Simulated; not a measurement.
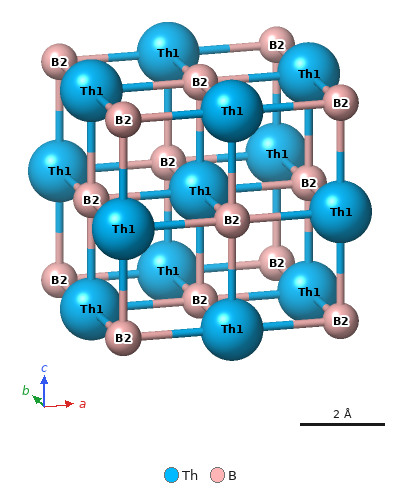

Fig. 1: The structure (ball-and-stick view of the cell 4 times as large as that of the calculation, set on its symmetry axes, seen slightly off an axis; atoms are numbered from 1 in the order of the input). Near neighbours in the crystal (not all of them lie inside the picture): Th has 6 B at 2.72 Å; B has 6 Th at 2.72 Å.

# Single-point calculation, with input and output: ThB

- system: ThB (Fm-3m, 2 atoms in the cell)
- method: DFT, PBEsol, plane waves, PAW, no spin polarisation

The structure was built on a prototype by a generator; it need not be a known phase. Figures and captions count atoms from 1; the log counts them from 0 in places.

**Input**
```yaml
crystal:
  lattice:
    - [0.0, 2.7201375848, 2.7201375848]
    - [2.7201375848, 0.0, 2.7201375848]
    - [2.7201375848, 2.7201375848, 0.0]
  atoms:
    - { symbol: Th, position: [0.5, 0.5, 0.5] }
    - { symbol: B, position: [0.0, 0.0, 0.0] }
basis:
  ecutwfc: 420
  ecutrho_ratio: 4
kpoints:
  mp_grid: { grid: [10, 10, 10], shift: [0.5, 0.5, 0.5] }
hamiltonian:
  xc: pbesol
scf:
  occupations: { method: gaussian, width: 0.05 }
output:
  forces: true
  stress: true
  write_density: true
  write_potential: true
  elf: true
  volumetric_format: npy
```

Machine: 4 threads of an x86-64 CPU, shared host.

Launch command:
```bash
dft run input.yaml --threads 4 --pin off --max-ram 4096MiB --backend cpu --events-out ev --progress --plain --runs-dir out
```

**Log**
```
Warning: crystal.symmetry: narrowed to the stabiliser of the k-point mesh — unitary ops 48 → 12; excluded 36 operations that carry a point of the 10×10×10 mesh (shift [0.5, 0.5, 0.5]) off the mesh (the run samples exactly the mesh kpoints.mp_grid names, as under crystal.symmetry.detect: false, and its converged state has the mesh's symmetry, not the crystal's; ε∞, the Born charges and the force constants of a linear response (`dielectric:` by the response, `phonons.method: dfpt`) are averaged over those of the crystal's operations that the state keeps within a tolerance, where `mesh_tensors`, `unaveraged_element` or `gamma_mean_max_change_ev_ang2` stands beside them; a row that `dielectric.field_direction` solves alone is averaged likewise, with nothing beside; a Γ-centred mesh of equal divisions is mapped onto itself by every operation and keeps the whole group, as does a half-shifted one under kpoints.further_shifts: images)
Engine: dft, x86_64-unknown-linux-gnu
Pseudopotentials: kind: paw
Pseudopotential: Th, paw, valence charge 12, recommended cutoff 420 eV (normal), Th.paw
Pseudopotential: B, paw, valence charge 3, recommended cutoff 420 eV (normal), B.paw
Functional definition: PBEsol
  exchange = pbesol_x
  correlation = pbesol_c
Crystal: 2 atoms, lattice volume = 40.253 Å³
Basis set: ecut = 420 eV, 749 PW (Γ), exchange–correlation on 54×54×54 points (8 copies of the dense FFT grid, shifted against one another)
Bands: 12, of which v1, the nominal top of the filled ones, is band 8 counted from 1 (7 counted from 0)
Symmetry: 12 space group operations
k-points: 110 of 1000
Non-local potential: Th, projectors of the file, l = 0: 3, l = 1: 2, l = 2: 2, l = 3: 3
Non-local potential: B, projectors of the file, l = 0: 2, l = 1: 2, l = 2: 1
PAW form: soft (Blöchl's): semilocal exchange-correlation on the pseudo side does not see the compensation charge
PAW frozen core: Th, regenerated for the run's functional, and the local potential with it (the file was generated under x = pbe(κ = 0.804, μ = 0.2195149727645171), c = pbe(β = 0.06672455060314922))
PAW frozen core: B, regenerated for the run's functional, and the local potential with it (the file was generated under x = pbe(κ = 0.804, μ = 0.2195149727645171), c = pbe(β = 0.06672455060314922))
PAW one-centre angular grid: Th, 590 points (default); XC on 64 Gauss nodes
PAW one-centre angular grid: B, 110 points (default); XC on 64 Gauss nodes
Initial density: superposition of atomic densities (neutral atoms: chi_scale 0, normalization atom), corrected by the library's trained network
Initial wavefunctions: pseudopotential atomic-orbital guess
Functional: x = pbesol(κ = 0.804, μ = 0.12345679012345678), c = pbesol(β = 0.046)
SCF iter   1: F=—  HF=-13208.552469 eV  |F-HF|=—  |Δ(HF+E_count)|=         —  Δρ=6.38e-3  dr2=2.43e-2  ethr=1.77e-3  ⟨swp⟩=4.0  Hψ=6305  notcnv=0
preconditioner: auto → Kerker (q_TF=auto, 2.314 Å⁻¹)  [metal: Δε(μ)=0.013 eV  Ē_g=11.141 eV  σ=0.050 eV  W_gap=0.15  n_scr=14 (ndim 8)  ℏωp=21.1 eV  f_vac=0.000  D(μ)=1.94/eV (n_scr^D=14)]
SCF iter   2: F=—  HF=-13208.547410 eV  |F-HF|=—  |Δ(HF+E_count)|=   5.06e-3  Δρ=2.77e-3  dr2=4.06e-3  ethr=1.62e-4  ⟨swp⟩=2.4  Hψ=2689  notcnv=0  defer=4
SCF iter   3: F=—  HF=-13208.546307 eV  |F-HF|=—  |Δ(HF+E_count)|=   1.10e-3  Δρ=4.62e-4  dr2=8.10e-5  ethr=2.71e-5  ⟨swp⟩=2.0  Hψ=2134  notcnv=0  defer=4
SCF iter   4: F=—  HF=-13208.546298 eV  |F-HF|=—  |Δ(HF+E_count)|=   9.09e-6  Δρ=6.31e-5  dr2=7.78e-7  ethr=5.40e-7  ⟨swp⟩=2.3  Hψ=2085  notcnv=0  defer=4
iter 5 did not close the SCF: its close was put off for the readings that it lacked (scf_convergence_deferred on its scf_iter line)
SCF iter   5: F=-13208.546298 eV  HF=-13208.546298 eV  |F-HF|=2.11e-8  |Δ(HF+E_count)|=   2.37e-7  Δρ=1.27e-5  dr2=7.21e-8  ethr=5.19e-9  ⟨swp⟩=2.6  Hψ=2098  notcnv=0  defer=4
SCF iter   6: F=-13208.546298 eV  HF=-13208.546298 eV  |F-HF|=9.82e-11  |Δ(HF+E_count)|=   1.02e-8  Δρ=2.62e-6  dr2=2.47e-9  ethr=4.81e-10  ⟨swp⟩=6.9  Hψ=8331  notcnv=0
SCF 1 converged in 6 iterations: F = -13208.546298 eV  dr2 = 2.47e-9
  greatest PAW one-centre occupation: 0.980 electrons in one spin orbital (limit 2), on the Th atom at site 0 (counted from 0), in its partial waves of l = 0
```

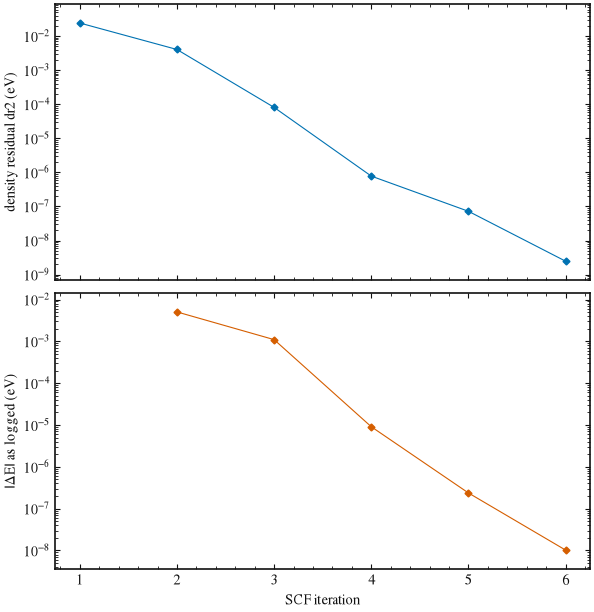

Fig. 2: Convergence of the self-consistent field: density residual dr2 and size of the energy change against the SCF iteration. The residual falls at every step.

```
SCF converged after 6 iterations
Free energy (F): -13208.546298 eV
Harris-Foulkes:  -13208.546298 eV  (|F-HF|=9.82e-11)
Internal energy: -13208.543888 eV  (E = F + TS)
E sigma→0 (E₀):  -13208.545093 eV
Entropy (-TS):   -0.002410 eV (-1.205 meV/atom)
Fermi energy:    13.154117 eV
--- Per-component energies (eV) ---
  E_band       = 6.439121
  E_kinetic    = 269.408754
  E_local      = -332.671265  (includes V_loc(G=0)·N_el)
  E_nonlocal   = 171.017782
  E_hartree    = 81.382297
  E_xc         = -417.629172
  E_vxc        = -215.444353  (∫ρ·V_xc dr)
  E_paw        = -11948.002243  (= ΣΔE_a)
  E_vpaw       = -48.636425  (= ΣTr[D̂ρ^β])
  E_aug_tail   = -0.000003  (compensation charges beyond the density's cutoff)
  E_ewald      = -1032.202078
  E_core_change = 0.152040  (= ΣΔE_core)
  E_smearing   = -0.002410  (= −TS)
  E_closure    = 0.000000  (closes the sum)
  Σ components = -13208.546298   (vs F -13208.546298, Δ=0.00e0)
--- Forces (eV/Å), atoms counted from 1 ---
  atom   1  Th     0.00000000     0.00000000     0.00000000
  atom   2  B     -0.00000000    -0.00000000     0.00000000
  max |Σ_I F_I| component: 4.34e-30 eV/Å
--- Stress (GPa, compression-positive) ---
       -0.348456      -0.170524      -0.170524
       -0.170524      -0.348456      -0.170524
       -0.170524      -0.170524      -0.348456
  P = ⅓ Tr σ = -0.3485 GPa (-3.485 kbar)
--- Band table (eV; the first three rows and the last of 110) ---
  k-point 0: bands = ["-25.3060", "-2.6981", "-2.6567", "-2.6567", "5.9456", "13.4939", "13.5400", "13.5400", "14.6897", "14.9403", "14.9403", "15.4345"]
  k-point 1: bands = ["-25.2939", "-2.9130", "-2.7064", "-2.6594", "6.3392", "12.9313", "13.1392", "13.3596", "14.4310", "15.0054", "15.2657", "15.9917"]
  k-point 2: bands = ["-25.2679", "-3.3508", "-2.7600", "-2.6905", "7.1556", "12.0305", "12.5838", "12.8736", "14.4356", "15.2780", "15.6019", "16.5755"]
  k-point 109: bands = ["-25.2057", "-4.1457", "-2.9181", "-2.8217", "9.3326", "9.8987", "11.9198", "12.2657", "15.4342", "15.8426", "15.9212", "16.8482"]
```

**File v_z.tsv**
```
# z_ang	v_es[eV]	v_tot[eV]
# format = dft-planar-average/11
# xc	pbesol
# density_cutoff_ev	1680
# datasets	Th=:simpson_from_first_knot:soft:shift=-831490	B=:simpson_from_first_knot:soft:shift=-132863
# lattice	0.000000000	2.720137585	2.720137585
# lattice	2.720137585	0.000000000	2.720137585
# lattice	2.720137585	2.720137585	0.000000000
# sites	2
# site	90	2.720137585	2.720137585	2.720137585
# site	5	0.000000000	0.000000000	0.000000000
0.000000	8.846822e0	-1.345157e0
0.142476	8.957148e0	-1.230845e0
0.284952	9.251137e0	-9.437195e-1
0.427428	9.603661e0	-6.527632e-1
0.569905	9.781447e0	-6.202305e-1
0.712381	9.468477e0	-1.150489e0
0.854857	8.382707e0	-2.500966e0
0.997333	6.509736e0	-4.683219e0
1.139809	4.159220e0	-7.402878e0
1.282285	1.702620e0	-1.029141e1
1.424761	-5.683631e-1	-1.302604e1
1.567237	-2.421757e0	-1.531687e1
1.709714	-3.713947e0	-1.695290e1
1.852190	-4.373596e0	-1.780217e1
1.994666	-4.373596e0	-1.780217e1
2.137142	-3.713947e0	-1.695290e1
2.279618	-2.421757e0	-1.531687e1
2.422094	-5.683631e-1	-1.302604e1
2.564570	1.702620e0	-1.029141e1
2.707046	4.159220e0	-7.402878e0
2.849523	6.509736e0	-4.683219e0
2.991999	8.382707e0	-2.500966e0
3.134475	9.468477e0	-1.150489e0
3.276951	9.781447e0	-6.202305e-1
3.419427	9.603661e0	-6.527632e-1
3.561903	9.251137e0	-9.437195e-1
3.704379	8.957148e0	-1.230845e0
```

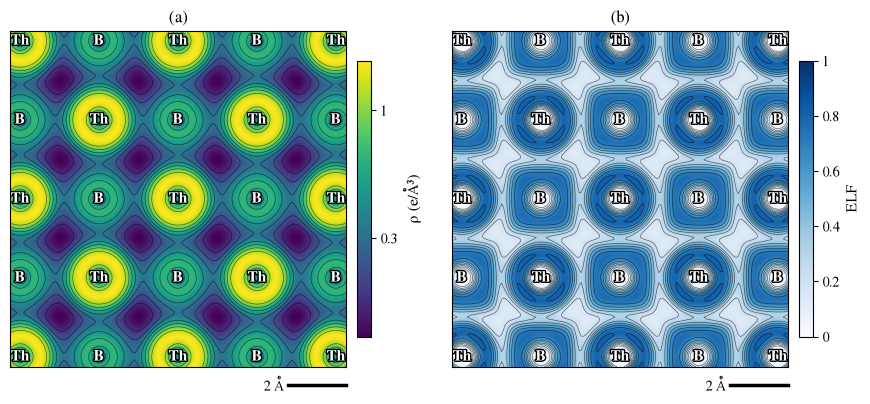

Fig. 3: (a) valence charge density (pseudo); (b) ELF on the (100) plane of the conventional cell. Atoms in the plane: Th and B. Th–B (2.72 Å): the density is about 0.36 e/Å³ at the midpoint, with its minimum of 0.32 e/Å³ about 1.5 Å from Th; the ELF peaks at about 0.75 in the valence shell of B, 0.8 Å from its nucleus, and drops to about 0.30 between the two atoms. Away from the nuclei the density in this plane falls to 0.12 e/Å³ at its lowest. The strong features right at Th lie inside the PAW spheres (semicore, d or f shells) and say nothing about bonding. In a PAW calculation such maps are meaningful between the atoms, not at the nuclei.

**Summary**

```tsv
quantity	value
outcome	converged
space group (tolerance 0.01 Å)	Fm-3m (225)
electrons treated	15
free energy	−13208.5463 eV
Fermi energy	13.154 eV
pressure	−0.35 GPa
largest force (length of the vector)	under 0.001 eV/Å
wall time	1.4 s (CPU time 3.9 s)
peak memory	0.45 GiB
```

**Notes**

Settings chosen away from the usual ones: kpoints.mp_grid.shift = [0.5, 0.5, 0.5]. Warnings of the run: the k-point mesh lowers the symmetry that the run can use. Spin–orbit coupling is left out, which matters for Th.
